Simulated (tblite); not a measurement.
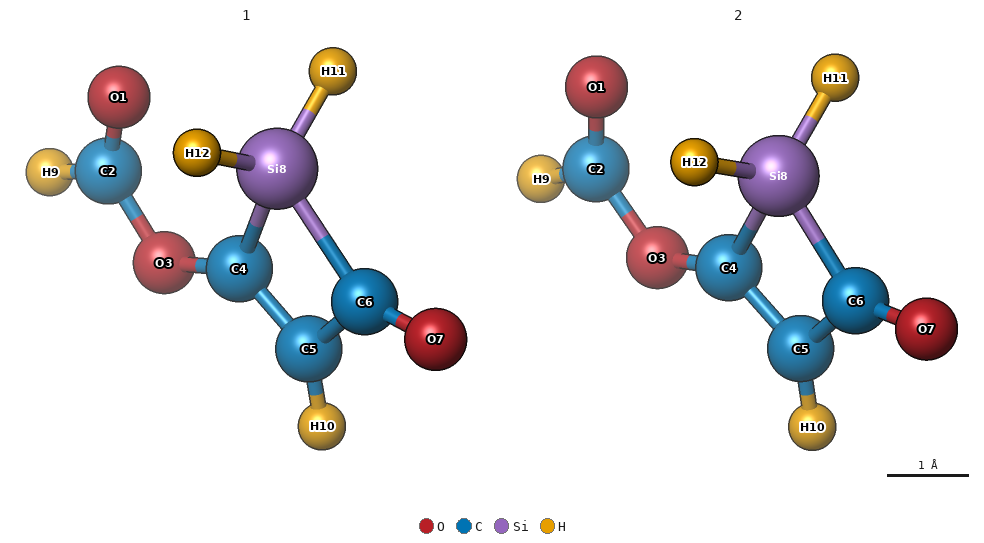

Two geometries of C4H4O3Si, drawn at one scale. One is the start of a relaxation, the other its converged end. The picture is a ball-and-stick view, seen from a free direction.

Theory: GFN2-xTB geometry optimisation, gas phase in tblite. 

Which geometry has the lower energy?

Answer. Structure 1 is the relaxed one. Over 33 geometry steps the energy falls by 12.3 kcal/mol. The atom that moves furthest after the best rigid fit is O1 (0.25 Å). Largest moves by element: O 0.25 Å, Si 0.16 Å, H 0.15 Å, C 0.07 Å. Some distances before and after: O1–Si8 3.081 → 2.682 Å, C6–Si8 1.812 → 1.969 Å, O3–C4 1.291 → 1.364 Å, C4–Si8 1.937 → 1.902 Å. Bond angles that change, for instance: O7–C6–Si8 129.6° → 139.0°, C2–O3–C4 121.1° → 114.1°, C5–C6–O7 135.6° → 129.3°. Cost: 0.64 s on 1 thread of Intel(R) Xeon(R) Processor @ 2.50GHz (shared host).
